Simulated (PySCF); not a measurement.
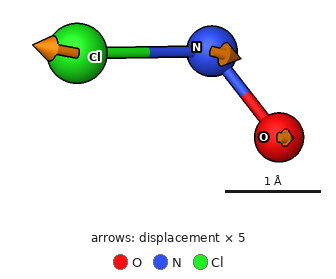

This is a relaxation of NOCl. The starting structure is drawn; orange arrows show the displacements, magnified 5 times. The two geometries are superimposed by the best rigid fit.

Style: ball-and-stick. Shown from a free direction.

The start comes from GFN2-xTB. Its atoms were then displaced at random by about 0.01 Å.

Computed with PBE0-D3(BJ)/def2-SVP geometry optimisation, gas phase (PySCF 2.14.0, density-fitted response routines). 

**Atoms of which element are displaced furthest, and by how much?**

Chlorine: up to 0.11 Å, against 0.07 Å for nitrogen.

**What did the optimiser do to the structure, and how much energy did it gain?**

The largest move after the best rigid fit is that of the Cl atom, 0.11 Å. Largest moves by element: Cl 0.11 Å, N 0.07 Å, O 0.04 Å. Near-neighbour distances that change, for instance: Cl–N 1.778 → 1.961 Å, N–O 1.159 → 1.130 Å. Over 4 geometry steps the energy falls by 3.61 kcal/mol.

The PBE0-D3(BJ)/def2-SVP geometry optimisation behind this (3 atoms in its input) took 3.1 s (wall time) on one thread of Arm Neoverse V1, with a peak memory of 0.26 GiB. The host was shared, so the time is rough.
